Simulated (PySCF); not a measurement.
# NMR shielding calculation, with input and output: C₆H₇Al

C₆H₇Al, SMILES [AlH2][c]1ccccc1, computed with GIAO PBE0/pcSseg-1 NMR shielding, non-relativistic, gas phase (PySCF 2.14.0).

The geometry comes from this level: PBE0-D3(BJ)/ma-def2-SVP. Figures and captions count atoms from 1; the log counts them from 0 in places.

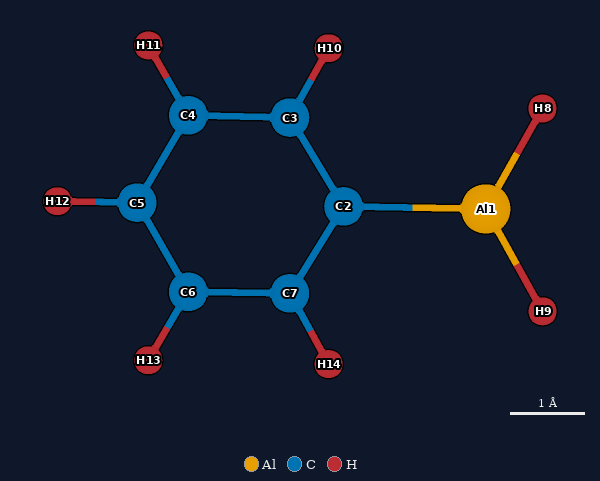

**Figure 1.** The input geometry (ball-and-stick view, seen on its broad side; atoms are numbered from 1 in the order of the input). Sticks mark near contacts. Bond lengths as drawn: Al–C 1.95 Å, Al–H 1.59 Å, C–C 1.39 to 1.41 Å and C–H 1.09 to 1.10 Å.

## Input
```
{"job": {"kind": "nmr", "xc": "PBE0", "basis": "pcSseg-1", "pop": false}, "charge": 0, "multiplicity": 1}
Al     2.713659    -0.212594    -0.009577
C      0.769986    -0.061233    -0.006605
C      0.125304     1.100427    -0.475223
C     -1.264757     1.214607    -0.472483
C     -2.046579     0.160664     0.001991
C     -1.436470    -1.002897     0.472162
C     -0.045741    -1.108092     0.465952
H      3.585416     1.000104    -0.558994
H      3.389134    -1.545694     0.537186
H      0.720537     1.939175    -0.851808
H     -1.741577     2.126753    -0.840749
H     -3.136384     0.246630     0.005899
H     -2.047916    -1.829204     0.844091
H      0.413106    -2.029762     0.839616
```

The first line tells a small driver script what to run in PySCF; the rest is the geometry in Å.

Launched with:
```bash
OMP_NUM_THREADS=1 python <driver script> task.json out
```

## What the program printed
```
coarse grid: 12480 points
cycle   1  E = -474.7450638839  dE =  8.489e-01  |g| = 3.655e-01  |ddm| = 3.671e+00
cycle   2  E = -474.7352033257  dE =  9.861e-03  |g| = 4.251e-01  |ddm| = 9.989e-01
cycle   3  E = -474.7842604250  dE = -4.906e-02  |g| = 5.759e-02  |ddm| = 4.863e-01
cycle   4  E = -474.7846582333  dE = -3.978e-04  |g| = 4.323e-02  |ddm| = 9.451e-02
cycle   5  E = -474.7851942278  dE = -5.360e-04  |g| = 5.641e-03  |ddm| = 4.911e-02
cycle   6  E = -474.7852018959  dE = -7.668e-06  |g| = 1.790e-03  |ddm| = 6.442e-03
final grid: 116744 points
cycle   7  E = -474.8258111566  dE = -1.779e-05  |g| = 6.816e-03  |ddm| = 3.961e-02
cycle   8  E = -474.8258060423  dE =  5.114e-06  |g| = 8.192e-03  |ddm| = 1.611e-02
cycle   9  E = -474.8258241350  dE = -1.809e-05  |g| = 5.258e-04  |ddm| = 8.485e-03
cycle  10  E = -474.8258241885  dE = -5.352e-08  |g| = 1.883e-04  |ddm| = 5.519e-04
cycle  11  E = -474.8258241970  dE = -8.441e-09  |g| = 3.150e-05  |ddm| = 1.790e-04
cycle  12  E = -474.8258241971  dE = -1.368e-10  |g| = 1.846e-05  |ddm| = 4.426e-05
```

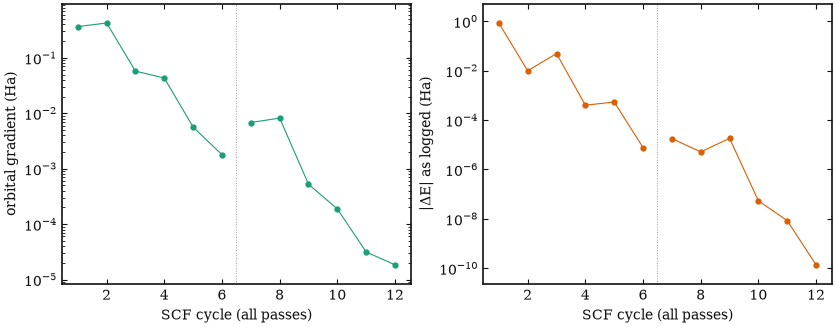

**Figure 2.** Convergence of the self-consistent field: orbital gradient and size of the energy change against the SCF cycle. The dotted line marks the change from a coarse to the final integration grid. The first 6 cycles use a coarse grid, the final grid takes over at cycle 7, and the field converges after 12 cycles in all.

```
converged SCF energy = -474.8258241971

GIAO shielding tensors (ppm)
atom      isotropic    diamagn.    paramagn.     s11        s22        s33       span
  0 Al     295.517     795.741    -500.224    251.871    276.903    357.777    105.906
  1 C       35.560     251.636    -216.077    -46.172    -45.663    198.513    244.685
  2 C       38.759     251.835    -213.076    -78.553     24.849    169.981    248.534
  3 C       50.996     253.454    -202.458    -63.405     41.555    174.838    238.242
  4 C       46.741     253.943    -207.202    -66.990     31.140    176.073    243.062
  5 C       50.995     253.454    -202.459    -63.403     41.555    174.832    238.235
  6 C       38.767     251.833    -213.066    -78.545     24.864    169.981    248.525
  7 H       25.736      28.546      -2.810     23.167     24.614     29.426      6.259
  8 H       25.736      28.545      -2.810     23.167     24.613     29.427      6.260
  9 H       23.216      31.206      -7.990     19.600     22.762     27.286      7.686
 10 H       23.709      29.870      -6.161     20.469     23.825     26.833      6.364
 11 H       23.671      29.446      -5.775     20.504     23.777     26.732      6.227
 12 H       23.709      29.873      -6.163     20.468     23.826     26.834      6.366
 13 H       23.216      31.207      -7.991     19.600     22.762     27.285      7.685
```

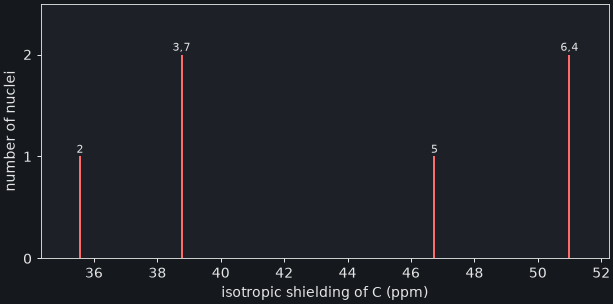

**Figure 3.** Isotropic shieldings of the carbon nuclei in this fixed geometry, labelled by atom number; shielding grows to the right, so chemical shift grows to the left. The least shielded is C2 (35.6 ppm), the most shielded C4 (51.0 ppm).

## Summary

```json
{"quantity": "outcome", "value": "converged"}
{"quantity": "total energy", "value": "−474.825824 hartree"}
{"quantity": "HOMO", "value": "−7.41 eV"}
{"quantity": "LUMO", "value": "−1.71 eV"}
{"quantity": "dipole moment", "value": "1.03 D"}
{"quantity": "isotropic shielding, Al", "value": "295.5 ppm"}
{"quantity": "isotropic shielding, C", "value": "35.6 to 51.0 ppm"}
{"quantity": "isotropic shielding, H", "value": "23.2 to 25.7 ppm"}
{"quantity": "hardware", "value": "1 CPU thread, shared host"}
{"quantity": "wall time", "value": "13 s"}
{"quantity": "peak memory", "value": "1 GiB"}
```

Hardware: one thread of Arm Neoverse V1. The machine was shared with other jobs.
